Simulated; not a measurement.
# States layer by layer in Cl/Rh(111)

The density of states of Cl/Rh(111), projected onto the atoms of each layer (PBE, 6 × 6 k-points in the plane). Symbols along the top name the layers, the dashed line is the Fermi level. The brightest or darkest 1 % of values share one colour.

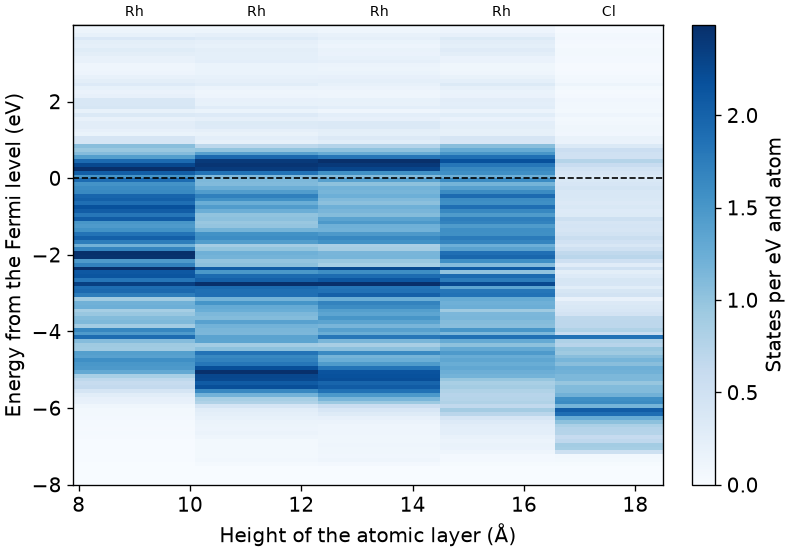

Within 1 eV of the Fermi level the Rh layer at 9.0 Å has the most states, 1.69 per eV and atom, and the Cl layer at 17.5 Å the fewest, 0.42. There is one Cl atom to 12.5 Å² of surface. Cl sits on the upper face alone, in fcc hollows; whether it would rather sit elsewhere isn't told here. The lower face is bare.

Values given without a source come from calculations.

The run (relaxation of atoms and DOS, PBE, Rh8Cl, 18 atoms, k-mesh 6×6×1, cutoff 420 eV) took 3.1 min on 4 threads of Arm Neoverse V2, shared host.
